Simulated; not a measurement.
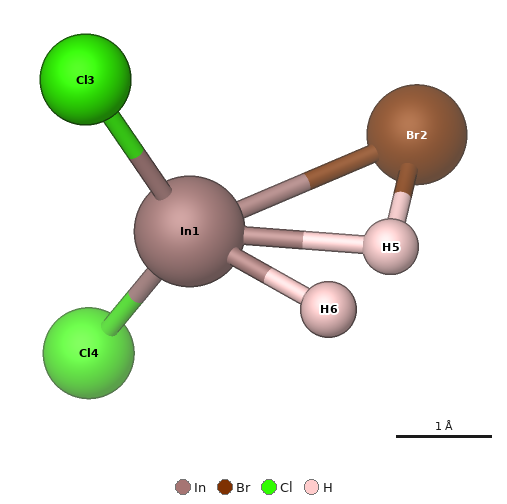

Figure 1. The input geometry (ball-and-stick view, seen at a tilt; atoms are numbered from 1 in the order of the input). Sticks mark near contacts. Bond lengths as drawn: Br–H 1.67 Å, Br–In 2.78 Å, Cl–In 2.33 Å and H–In 1.87 to 2.13 Å.

## Molecular dynamics of InH2BrCl2 (part 1 of 3)

The run: molecular dynamics of InH2BrCl2. Method and program: RKS PBE0-D4/def2-SVP.

It belongs to a series of runs on one base structure; here: dynamics from the highest image of the converged band. Figures and captions count atoms from 1; the log counts them from 0 in places.

**Input file**
```yaml
crystal:
  periodic: [false, false, false]
  atoms:
    - { symbol: In, position_ang: [-0.326409, -0.010575, -0.550303] }
    - { symbol: Br, position_ang: [0.614647, -0.988489, 1.872976] }
    - { symbol: Cl, position_ang: [0.646873, -1.162308, -2.320324] }
    - { symbol: Cl, position_ang: [-2.604045, 0.440838, -0.417399] }
    - { symbol: H, position_ang: [0.892022, 0.481324, 1.123322] }
    - { symbol: H, position_ang: [0.776912, 1.23911, 0.291828] }
basis:
  gaussian: { orbitals: def2-SVP }
hamiltonian:
  xc: pbe0
  dispersion: d4
md:
  timestep: 0.5
  n_steps: 200
  ensemble: nve
  temperature: 300.0
  initial_velocities: maxwell_boltzmann
  seed: 10461
```

Run on 2 threads of Intel Xeon (Granite Rapids), 16 GiB of memory available, shared host.

Launch command:
```bash
dft run input.yaml --threads 2 --pin off --max-ram 3072MiB --backend cpu --events-out ev --progress --plain --runs-dir out
```

**Output**
```
Engine: dft, x86_64-unknown-linux-gnu
Functional definition: PBE0
  parameter a = 0.25
  parameter kappa = 0.804
  parameter beta = 0.06672455060314922
  exchange = (1 - a)*pbe_x(kappa = kappa, mu = beta*pi^2/3) + a*exact_x
  correlation = pbe_c(beta = beta)
1140 factors; integrals over basis functions are off by at most 2.8e-4 eV
mean field evaluation 1: about -100266.2090 eV, gradient 2.0e1 eV
mean field evaluation 2: about -100265.4581 eV, gradient 2.7e1 eV
mean field evaluation 4: about -100267.4038 eV, gradient 6.3e-1 eV
mean field evaluation 8: about -100267.4297 eV, gradient 4.6e-2 eV
mean field evaluation 16: about -100267.4297 eV, gradient 1.3e-5 eV
mean field -100267.42971568 eV, -3684.7600783465 hartree, gradient 1.3e-5 eV, S^2 0.000000; 0 other end points of the search recorded, 0 dependent functions left out
the calculation of the forces begins
reference -100267.42975039 eV, -3684.7600796219 hartree; 46, 46 occupied and 58, 58 virtual orbitals, 1140 factors
md step     0: t =     0.00 fs  T =   300.0 K  F+E_penalty+E_count = -100267.59077223 eV  E_kin = 0.155112 eV  conserved = -100267.43566024 eV  (26 SCF iters)
these checks for a lower state are left out or cut short: starts, cluster_reference, orbital_swaps, neighbouring_geometries, increment
1140 factors; integrals over basis functions are off by at most 2.7e-4 eV
mean field -100267.42943572 eV, -3684.7600680579 hartree, gradient 2.6e-5 eV, S^2 0.000000; 0 other end points of the search recorded, 0 dependent functions left out
the calculation of the forces begins
reference -100267.42947043 eV, -3684.7600693334 hartree; 46, 46 occupied and 58, 58 virtual orbitals, 1140 factors
md step     1: t =     0.50 fs  T =   299.5 K  F+E_penalty+E_count = -100267.59048781 eV  E_kin = 0.154828 eV  conserved = -100267.43565997 eV  (24 SCF iters)
[... from here on the SCF iterations and repeated set-up lines of each step are left out, up to the last step ...]
md step     2: t =     1.00 fs  T =   297.6 K  F+E_penalty+E_count = -100267.58954646 eV  E_kin = 0.153889 eV  conserved = -100267.43565774 eV  (24 SCF iters)
md step     3: t =     1.50 fs  T =   294.6 K  F+E_penalty+E_count = -100267.58798479 eV  E_kin = 0.152331 eV  conserved = -100267.43565384 eV  (24 SCF iters)
md step     4: t =     2.00 fs  T =   290.5 K  F+E_penalty+E_count = -100267.58586777 eV  E_kin = 0.150220 eV  conserved = -100267.43564824 eV  (24 SCF iters)
md step     5: t =     2.50 fs  T =   285.6 K  F+E_penalty+E_count = -100267.58328654 eV  E_kin = 0.147645 eV  conserved = -100267.43564128 eV  (24 SCF iters)
md step     6: t =     3.00 fs  T =   279.9 K  F+E_penalty+E_count = -100267.58035347 eV  E_kin = 0.144720 eV  conserved = -100267.43563334 eV  (24 SCF iters)
md step     7: t =     3.50 fs  T =   273.8 K  F+E_penalty+E_count = -100267.57719633 eV  E_kin = 0.141571 eV  conserved = -100267.43562486 eV  (24 SCF iters)
md step     8: t =     4.00 fs  T =   267.6 K  F+E_penalty+E_count = -100267.57395109 eV  E_kin = 0.138335 eV  conserved = -100267.43561618 eV  (23 SCF iters)
md step     9: t =     4.50 fs  T =   261.4 K  F+E_penalty+E_count = -100267.57075486 eV  E_kin = 0.135147 eV  conserved = -100267.43560808 eV  (24 SCF iters)
md step    10: t =     5.00 fs  T =   255.6 K  F+E_penalty+E_count = -100267.56773701 eV  E_kin = 0.132136 eV  conserved = -100267.43560087 eV  (24 SCF iters)
md step    11: t =     5.50 fs  T =   250.3 K  F+E_penalty+E_count = -100267.56501232 eV  E_kin = 0.129417 eV  conserved = -100267.43559503 eV  (24 SCF iters)
md step    12: t =     6.00 fs  T =   245.8 K  F+E_penalty+E_count = -100267.56267385 eV  E_kin = 0.127083 eV  conserved = -100267.43559087 eV  (24 SCF iters)
md step    13: t =     6.50 fs  T =   242.1 K  F+E_penalty+E_count = -100267.56078773 eV  E_kin = 0.125199 eV  conserved = -100267.43558863 eV  (24 SCF iters)
md step    14: t =     7.00 fs  T =   239.4 K  F+E_penalty+E_count = -100267.55938947 eV  E_kin = 0.123801 eV  conserved = -100267.43558837 eV  (25 SCF iters)
md step    15: t =     7.50 fs  T =   237.7 K  F+E_penalty+E_count = -100267.55848264 eV  E_kin = 0.122893 eV  conserved = -100267.43559007 eV  (25 SCF iters)
md step    16: t =     8.00 fs  T =   236.8 K  F+E_penalty+E_count = -100267.55803969 eV  E_kin = 0.122446 eV  conserved = -100267.43559352 eV  (25 SCF iters)
md step    17: t =     8.50 fs  T =   236.7 K  F+E_penalty+E_count = -100267.55800520 eV  E_kin = 0.122407 eV  conserved = -100267.43559834 eV  (25 SCF iters)
md step    18: t =     9.00 fs  T =   237.3 K  F+E_penalty+E_count = -100267.55830151 eV  E_kin = 0.122697 eV  conserved = -100267.43560410 eV  (25 SCF iters)
md step    19: t =     9.50 fs  T =   238.3 K  F+E_penalty+E_count = -100267.55883596 eV  E_kin = 0.123226 eV  conserved = -100267.43561029 eV  (25 SCF iters)
md step    20: t =    10.00 fs  T =   239.6 K  F+E_penalty+E_count = -100267.55950957 eV  E_kin = 0.123893 eV  conserved = -100267.43561621 eV  (25 SCF iters)
md step    21: t =    10.50 fs  T =   241.0 K  F+E_penalty+E_count = -100267.56022703 eV  E_kin = 0.124606 eV  conserved = -100267.43562131 eV  (27 SCF iters)
md step    22: t =    11.00 fs  T =   242.3 K  F+E_penalty+E_count = -100267.56090633 eV  E_kin = 0.125281 eV  conserved = -100267.43562485 eV  (25 SCF iters)
md step    23: t =    11.50 fs  T =   243.4 K  F+E_penalty+E_count = -100267.56148916 eV  E_kin = 0.125863 eV  conserved = -100267.43562651 eV  (25 SCF iters)
md step    24: t =    12.00 fs  T =   244.3 K  F+E_penalty+E_count = -100267.56194907 eV  E_kin = 0.126324 eV  conserved = -100267.43562540 eV  (25 SCF iters)
md step    25: t =    12.50 fs  T =   245.0 K  F+E_penalty+E_count = -100267.56230067 eV  E_kin = 0.126679 eV  conserved = -100267.43562129 eV  (25 SCF iters)
md step    26: t =    13.00 fs  T =   245.6 K  F+E_penalty+E_count = -100267.56260570 eV  E_kin = 0.126992 eV  conserved = -100267.43561383 eV  (25 SCF iters)
md step    27: t =    13.50 fs  T =   246.4 K  F+E_penalty+E_count = -100267.56297834 eV  E_kin = 0.127376 eV  conserved = -100267.43560280 eV  (25 SCF iters)
md step    28: t =    14.00 fs  T =   247.6 K  F+E_penalty+E_count = -100267.56358876 eV  E_kin = 0.128001 eV  conserved = -100267.43558814 eV  (25 SCF iters)
md step    29: t =    14.50 fs  T =   249.7 K  F+E_penalty+E_count = -100267.56466423 eV  E_kin = 0.129094 eV  conserved = -100267.43556996 eV  (25 SCF iters)
md step    30: t =    15.00 fs  T =   253.2 K  F+E_penalty+E_count = -100267.56648724 eV  E_kin = 0.130939 eV  conserved = -100267.43554848 eV  (26 SCF iters)
md step    31: t =    15.50 fs  T =   258.9 K  F+E_penalty+E_count = -100267.56939018 eV  E_kin = 0.133865 eV  conserved = -100267.43552503 eV  (26 SCF iters)
md step    32: t =    16.00 fs  T =   267.4 K  F+E_penalty+E_count = -100267.57374030 eV  E_kin = 0.138240 eV  conserved = -100267.43550059 eV  (31 SCF iters)
md step    33: t =    16.50 fs  T =   279.4 K  F+E_penalty+E_count = -100267.57991798 eV  E_kin = 0.144439 eV  conserved = -100267.43547903 eV  (31 SCF iters)
md step    34: t =    17.00 fs  T =   295.5 K  F+E_penalty+E_count = -100267.58827240 eV  E_kin = 0.152808 eV  conserved = -100267.43546435 eV  (31 SCF iters)
md step    35: t =    17.50 fs  T =   316.4 K  F+E_penalty+E_count = -100267.59905913 eV  E_kin = 0.163596 eV  conserved = -100267.43546305 eV  (31 SCF iters)
md step    36: t =    18.00 fs  T =   342.1 K  F+E_penalty+E_count = -100267.61234757 eV  E_kin = 0.176863 eV  conserved = -100267.43548419 eV  (31 SCF iters)
md step    37: t =    18.50 fs  T =   372.0 K  F+E_penalty+E_count = -100267.62789975 eV  E_kin = 0.192362 eV  conserved = -100267.43553811 eV  (31 SCF iters)
md step    38: t =    19.00 fs  T =   405.0 K  F+E_penalty+E_count = -100267.64503487 eV  E_kin = 0.209401 eV  conserved = -100267.43563408 eV  (31 SCF iters)
md step    39: t =    19.50 fs  T =   438.6 K  F+E_penalty+E_count = -100267.66252852 eV  E_kin = 0.226758 eV  conserved = -100267.43577060 eV  (31 SCF iters, 3 dispersion substeps)
md step    40: t =    20.00 fs  T =   469.5 K  F+E_penalty+E_count = -100267.67868220 eV  E_kin = 0.242761 eV  conserved = -100267.43592088 eV  (31 SCF iters, 3 dispersion substeps)
md step    41: t =    20.50 fs  T =   494.6 K  F+E_penalty+E_count = -100267.69176564 eV  E_kin = 0.255742 eV  conserved = -100267.43602390 eV  (27 SCF iters, 3 dispersion substeps)
md step    42: t =    21.00 fs  T =   512.5 K  F+E_penalty+E_count = -100267.70095093 eV  E_kin = 0.264958 eV  conserved = -100267.43599273 eV  (31 SCF iters, 3 dispersion substeps)
md step    43: t =    21.50 fs  T =   525.6 K  F+E_penalty+E_count = -100267.70752814 eV  E_kin = 0.271758 eV  conserved = -100267.43577034 eV  (31 SCF iters, 3 dispersion substeps)
md step    44: t =    22.00 fs  T =   541.8 K  F+E_penalty+E_count = -100267.71555457 eV  E_kin = 0.280135 eV  conserved = -100267.43541997 eV  (31 SCF iters, 3 dispersion substeps)
md step    45: t =    22.50 fs  T =   571.6 K  F+E_penalty+E_count = -100267.73069380 eV  E_kin = 0.295537 eV  conserved = -100267.43515645 eV  (32 SCF iters, 3 dispersion substeps)
md step    46: t =    23.00 fs  T =   622.3 K  F+E_penalty+E_count = -100267.75697833 eV  E_kin = 0.321772 eV  conserved = -100267.43520634 eV  (32 SCF iters, 3 dispersion substeps)
md step    47: t =    23.50 fs  T =   692.4 K  F+E_penalty+E_count = -100267.79358248 eV  E_kin = 0.357996 eV  conserved = -100267.43558662 eV  (32 SCF iters, 3 dispersion substeps)
md step    48: t =    24.00 fs  T =   770.9 K  F+E_penalty+E_count = -100267.83465976 eV  E_kin = 0.398591 eV  conserved = -100267.43606912 eV  (32 SCF iters, 3 dispersion substeps)
md step    49: t =    24.50 fs  T =   843.9 K  F+E_penalty+E_count = -100267.87270693 eV  E_kin = 0.436323 eV  conserved = -100267.43638356 eV  (32 SCF iters, 3 dispersion substeps)
md step    50: t =    25.00 fs  T =   901.7 K  F+E_penalty+E_count = -100267.90262693 eV  E_kin = 0.466215 eV  conserved = -100267.43641212 eV  (32 SCF iters, 3 dispersion substeps)
md step    51: t =    25.50 fs  T =   942.8 K  F+E_penalty+E_count = -100267.92367262 eV  E_kin = 0.487469 eV  conserved = -100267.43620360 eV  (32 SCF iters, 3 dispersion substeps)
md step    52: t =    26.00 fs  T =   972.9 K  F+E_penalty+E_count = -100267.93888948 eV  E_kin = 0.503007 eV  conserved = -100267.43588271 eV  (32 SCF iters, 3 dispersion substeps)
md step    53: t =    26.50 fs  T =  1001.2 K  F+E_penalty+E_count = -100267.95323726 eV  E_kin = 0.517664 eV  conserved = -100267.43557280 eV  (31 SCF iters, 3 dispersion substeps)
md step    54: t =    27.00 fs  T =  1036.9 K  F+E_penalty+E_count = -100267.97150311 eV  E_kin = 0.536142 eV  conserved = -100267.43536138 eV  (32 SCF iters, 3 dispersion substeps)
md step    55: t =    27.50 fs  T =  1086.0 K  F+E_penalty+E_count = -100267.99679103 eV  E_kin = 0.561493 eV  conserved = -100267.43529834 eV  (31 SCF iters, 3 dispersion substeps)
md step    56: t =    28.00 fs  T =  1149.8 K  F+E_penalty+E_count = -100268.02992507 eV  E_kin = 0.594505 eV  conserved = -100267.43542047 eV  (31 SCF iters, 3 dispersion substeps)
md step    57: t =    28.50 fs  T =  1225.0 K  F+E_penalty+E_count = -100268.06911746 eV  E_kin = 0.633359 eV  conserved = -100267.43575838 eV  (32 SCF iters, 3 dispersion substeps)
md step    58: t =    29.00 fs  T =  1302.0 K  F+E_penalty+E_count = -100268.10945864 eV  E_kin = 0.673180 eV  conserved = -100267.43627899 eV  (32 SCF iters, 3 dispersion substeps)
md step    59: t =    29.50 fs  T =  1366.6 K  F+E_penalty+E_count = -100268.14338634 eV  E_kin = 0.706593 eV  conserved = -100267.43679344 eV  (27 SCF iters, 3 dispersion substeps)
md step    60: t =    30.00 fs  T =  1405.8 K  F+E_penalty+E_count = -100268.16382334 eV  E_kin = 0.726871 eV  conserved = -100267.43695214 eV  (32 SCF iters, 3 dispersion substeps)
md step    61: t =    30.50 fs  T =  1417.8 K  F+E_penalty+E_count = -100268.16954415 eV  E_kin = 0.733085 eV  conserved = -100267.43645912 eV  (31 SCF iters, 3 dispersion substeps)
md step    62: t =    31.00 fs  T =  1418.8 K  F+E_penalty+E_count = -100268.16907652 eV  E_kin = 0.733575 eV  conserved = -100267.43550128 eV  (31 SCF iters, 3 dispersion substeps)
md step    63: t =    31.50 fs  T =  1435.7 K  F+E_penalty+E_count = -100268.17721035 eV  E_kin = 0.742335 eV  conserved = -100267.43487564 eV  (32 SCF iters, 3 dispersion substeps)
md step    64: t =    32.00 fs  T =  1485.4 K  F+E_penalty+E_count = -100268.20321529 eV  E_kin = 0.767986 eV  conserved = -100267.43522959 eV  (32 SCF iters, 3 dispersion substeps)
md step    65: t =    32.50 fs  T =  1558.0 K  F+E_penalty+E_count = -100268.24175895 eV  E_kin = 0.805532 eV  conserved = -100267.43622725 eV  (33 SCF iters, 3 dispersion substeps)
md step    66: t =    33.00 fs  T =  1626.0 K  F+E_penalty+E_count = -100268.27768295 eV  E_kin = 0.840703 eV  conserved = -100267.43697988 eV  (32 SCF iters, 3 dispersion substeps)
md step    67: t =    33.50 fs  T =  1666.9 K  F+E_penalty+E_count = -100268.29890539 eV  E_kin = 0.861877 eV  conserved = -100267.43702808 eV  (32 SCF iters, 3 dispersion substeps)
md step    68: t =    34.00 fs  T =  1677.4 K  F+E_penalty+E_count = -100268.30380407 eV  E_kin = 0.867267 eV  conserved = -100267.43653681 eV  (33 SCF iters, 3 dispersion substeps)
md step    69: t =    34.50 fs  T =  1670.0 K  F+E_penalty+E_count = -100268.29937457 eV  E_kin = 0.863474 eV  conserved = -100267.43590053 eV  (32 SCF iters, 3 dispersion substeps)
md step    70: t =    35.00 fs  T =  1662.9 K  F+E_penalty+E_count = -100268.29519044 eV  E_kin = 0.859775 eV  conserved = -100267.43541564 eV  (32 SCF iters, 3 dispersion substeps)
md step    71: t =    35.50 fs  T =  1669.6 K  F+E_penalty+E_count = -100268.29842286 eV  E_kin = 0.863230 eV  conserved = -100267.43519282 eV  (32 SCF iters, 3 dispersion substeps)
md step    72: t =    36.00 fs  T =  1696.1 K  F+E_penalty+E_count = -100268.31221985 eV  E_kin = 0.876968 eV  conserved = -100267.43525150 eV  (32 SCF iters, 3 dispersion substeps)
md step    73: t =    36.50 fs  T =  1741.0 K  F+E_penalty+E_count = -100268.33575965 eV  E_kin = 0.900154 eV  conserved = -100267.43560575 eV  (32 SCF iters, 3 dispersion substeps)
md step    74: t =    37.00 fs  T =  1794.2 K  F+E_penalty+E_count = -100268.36387424 eV  E_kin = 0.927654 eV  conserved = -100267.43622041 eV  (33 SCF iters, 3 dispersion substeps)
md step    75: t =    37.50 fs  T =  1838.2 K  F+E_penalty+E_count = -100268.38731426 eV  E_kin = 0.950444 eV  conserved = -100267.43687035 eV  (31 SCF iters, 3 dispersion substeps)
md step    76: t =    38.00 fs  T =  1855.6 K  F+E_penalty+E_count = -100268.39654062 eV  E_kin = 0.959420 eV  conserved = -100267.43712111 eV  (27 SCF iters, 3 dispersion substeps)
md step    77: t =    38.50 fs  T =  1841.4 K  F+E_penalty+E_count = -100268.38868479 eV  E_kin = 0.952100 eV  conserved = -100267.43658465 eV  (32 SCF iters, 3 dispersion substeps)
md step    78: t =    39.00 fs  T =  1813.0 K  F+E_penalty+E_count = -100268.37286203 eV  E_kin = 0.937409 eV  conserved = -100267.43545270 eV  (32 SCF iters, 3 dispersion substeps)
md step    79: t =    39.50 fs  T =  1802.1 K  F+E_penalty+E_count = -100268.36642546 eV  E_kin = 0.931735 eV  conserved = -100267.43469066 eV  (32 SCF iters, 3 dispersion substeps)
md step    80: t =    40.00 fs  T =  1828.8 K  F+E_penalty+E_count = -100268.38064820 eV  E_kin = 0.945551 eV  conserved = -100267.43509735 eV  (25 SCF iters, 3 dispersion substeps)
md step    81: t =    40.50 fs  T =  1882.4 K  F+E_penalty+E_count = -100268.40950910 eV  E_kin = 0.973266 eV  conserved = -100267.43624354 eV  (32 SCF iters, 3 dispersion substeps)
md step    82: t =    41.00 fs  T =  1931.5 K  F+E_penalty+E_count = -100268.43570554 eV  E_kin = 0.998651 eV  conserved = -100267.43705480 eV  (32 SCF iters, 3 dispersion substeps)
md step    83: t =    41.50 fs  T =  1951.8 K  F+E_penalty+E_count = -100268.44619538 eV  E_kin = 1.009159 eV  conserved = -100267.43703655 eV  (31 SCF iters, 3 dispersion substeps)
md step    84: t =    42.00 fs  T =  1941.5 K  F+E_penalty+E_count = -100268.44025285 eV  E_kin = 1.003815 eV  conserved = -100267.43643814 eV  (32 SCF iters, 3 dispersion substeps)
md step    85: t =    42.50 fs  T =  1916.2 K  F+E_penalty+E_count = -100268.42646439 eV  E_kin = 0.990735 eV  conserved = -100267.43572962 eV  (32 SCF iters, 3 dispersion substeps)
md step    86: t =    43.00 fs  T =  1896.0 K  F+E_penalty+E_count = -100268.41552871 eV  E_kin = 0.980297 eV  conserved = -100267.43523182 eV  (33 SCF iters, 3 dispersion substeps)
md step    87: t =    43.50 fs  T =  1895.2 K  F+E_penalty+E_count = -100268.41493730 eV  E_kin = 0.979878 eV  conserved = -100267.43505954 eV  (25 SCF iters, 3 dispersion substeps)
md step    88: t =    44.00 fs  T =  1918.7 K  F+E_penalty+E_count = -100268.42725420 eV  E_kin = 0.992020 eV  conserved = -100267.43523455 eV  (25 SCF iters, 3 dispersion substeps)
md step    89: t =    44.50 fs  T =  1961.5 K  F+E_penalty+E_count = -100268.44991853 eV  E_kin = 1.014171 eV  conserved = -100267.43574756 eV  (32 SCF iters, 3 dispersion substeps)
md step    90: t =    45.00 fs  T =  2008.9 K  F+E_penalty+E_count = -100268.47518361 eV  E_kin = 1.038707 eV  conserved = -100267.43647643 eV  (32 SCF iters, 3 dispersion substeps)
```

Time and hardware: the PBE0-D4/def2-SVP dynamics run behind this (6 atoms in its input) took 7.2 min of wall time on 2 threads of Intel Xeon 6975P-C (Granite Rapids). The machine was shared, and the program was a development build.
